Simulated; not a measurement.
**Bi3Mo: one candidate structure**

Aim: relax Bi3Mo from this start, A15 type (Pm-3n, No. 223), and see where it ends.

Method: DFT PBE, scalar-relativistic, plane waves, PAW.

### 1 The system as given

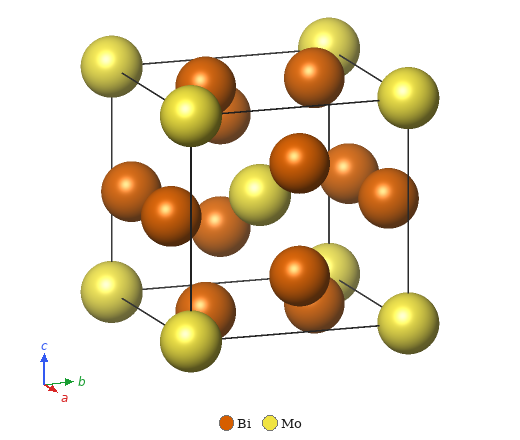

The starting structure, seen slightly off an axis (bismuth orange, molybdenum yellow). Atoms on the faces are drawn again on the opposite ones.

Coordinates:

```cif
data_structure
_symmetry_space_group_name_H-M 'P 1'
_symmetry_Int_Tables_number 1
_cell_length_a 6.0534
_cell_length_b 6.0534
_cell_length_c 6.0534
_cell_angle_alpha 90.000
_cell_angle_beta 90.000
_cell_angle_gamma 90.000
_cell_volume 221.81
loop_
_atom_site_label
_atom_site_type_symbol
_atom_site_fract_x
_atom_site_fract_y
_atom_site_fract_z
_atom_site_occupancy
Bi1 Bi 0.00000 0.50000 0.25000 1
Bi2 Bi 0.00000 0.50000 0.75000 1
Bi3 Bi 0.25000 0.00000 0.50000 1
Bi4 Bi 0.75000 0.00000 0.50000 1
Bi5 Bi 0.50000 0.75000 0.00000 1
Bi6 Bi 0.50000 0.25000 0.00000 1
Mo1 Mo 0.00000 0.00000 0.00000 1
Mo2 Mo 0.50000 0.50000 0.50000 1
```

### 2 A first look at the start

input.yaml reads:

```yaml
crystal:
  lattice:
    - [6.0533510924, 0.0, 0.0]
    - [0.0, 6.0533510924, 0.0]
    - [0.0, 0.0, 6.0533510924]
  atoms:
    - { symbol: Bi, position: [0.0, 0.5, 0.25] }
    - { symbol: Bi, position: [0.0, 0.5, 0.75] }
    - { symbol: Bi, position: [0.25, 0.0, 0.5] }
    - { symbol: Bi, position: [0.75, 0.0, 0.5] }
    - { symbol: Bi, position: [0.5, 0.75, 0.0] }
    - { symbol: Bi, position: [0.5, 0.25, 0.0] }
    - { symbol: Mo, position: [0.0, 0.0, 0.0] }
    - { symbol: Mo, position: [0.5, 0.5, 0.5] }
basis:
  ecutwfc: 420
kpoints:
  mp_grid: { grid: [4, 4, 4] }
hamiltonian:
  xc: pbe
scf:
  occupations: { method: gaussian, width: 0.1 }
  lower_state_search: "off"
output:
  forces: true
  stress: true
  eigenvalues: true
```

On the command line:

```
$ dft run input.yaml --threads 1 --pin off --max-ram 2560MiB --backend cpu --events-out ev --progress --plain --runs-dir out
```

What it wrote (excerpt; [...] marks lines left out):

```text
[...]
SCF converged after 6 iterations
Free energy (F): -84285.422285 eV
[...]
E sigma→0 (E₀):  -84285.405529 eV
Entropy (-TS):   -0.033512 eV (-4.189 meV/atom)
Fermi energy:    12.714810 eV
[...]
--- Forces (eV/Å), atoms counted from 1 ---
  atom   1  Bi     0.00000000     0.00000000    -0.00000000
  atom   2  Bi     0.00000000     0.00000000     0.00000000
  atom   3  Bi    -0.00000000    -0.00000000     0.00000000
  atom   4  Bi    -0.00000000     0.00000000     0.00000000
  atom   5  Bi     0.00000000    -0.00000000     0.00000000
  atom   6  Bi    -0.00000000     0.00000000     0.00000000
  atom   7  Mo     0.00000000     0.00000000     0.00000000
  atom   8  Mo     0.00000000    -0.00000000     0.00000000
[...]
--- Stress (GPa, compression-positive) ---
       -4.332361       0.000000       0.000000
        0.000000      -4.332361       0.000000
        0.000000       0.000000      -4.332361
  P = ⅓ Tr σ = -4.3324 GPa (-43.324 kbar)
--- Band table (eV; the first three rows and the last of 10) ---
[...]
```

It took 6.7 s on 1 thread of Intel Xeon 6975P-C (Granite Rapids), shared host; peak memory 0.53 GiB.

Read-out: pressure -4.3 GPa, largest force 0.00 eV/Å, gap on this mesh none (metal). With stress or forces this large, a rough relaxation on a coarse mesh goes ahead of the careful one.

[end of part 1 of 4]
